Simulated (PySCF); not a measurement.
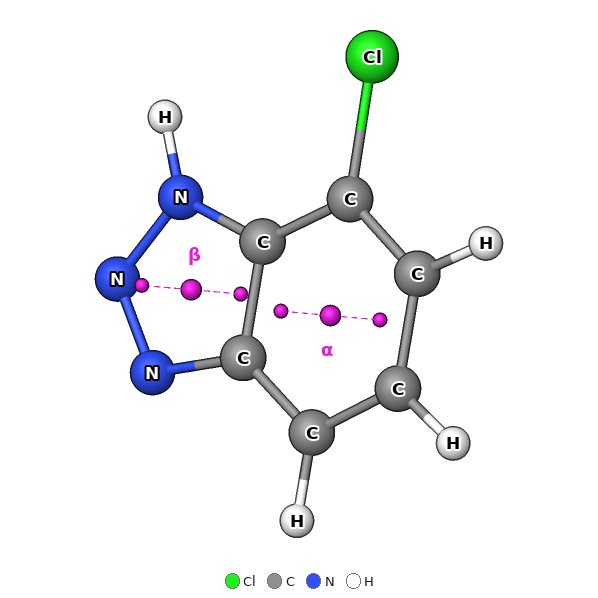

The small points mark where nucleus-independent chemical shifts (NICS) were computed: at the centre of each lettered ring and 1 Å above and below it. The geometry was computed by an optimisation with GFN2-xTB. No frequency run is at hand to confirm it as a minimum. Level of theory: GIAO PBE0/pcSseg-1 NMR shielding, non-relativistic, gas phase (PySCF 2.14.0).

Give NICS(0), NICS(1) and the out-of-plane component NICS(1)zz for each ring (means of the two sides).

```json
{"ring": "α", "members": "C6", "NICS(0)": "−10.9", "NICS(1)": "−12.0", "NICS(1)zz": "−29.3"}
{"ring": "β", "members": "C2N3", "NICS(0)": "−13.3", "NICS(1)": "−13.7", "NICS(1)zz": "−34.1"}
```

Values in ppm.

> What do the values say about the ring currents?

Ring α: diatropic, as in an aromatic ring. Ring β: diatropic, as in an aromatic ring. NICS is one index among several.

Cost: the PBE0/pcSseg-1 NMR shielding run behind this (14 atoms in its input) needed 25 s of wall time on one thread of Arm Neoverse V2, with a peak memory of 0.85 GiB. The host was shared with other jobs.
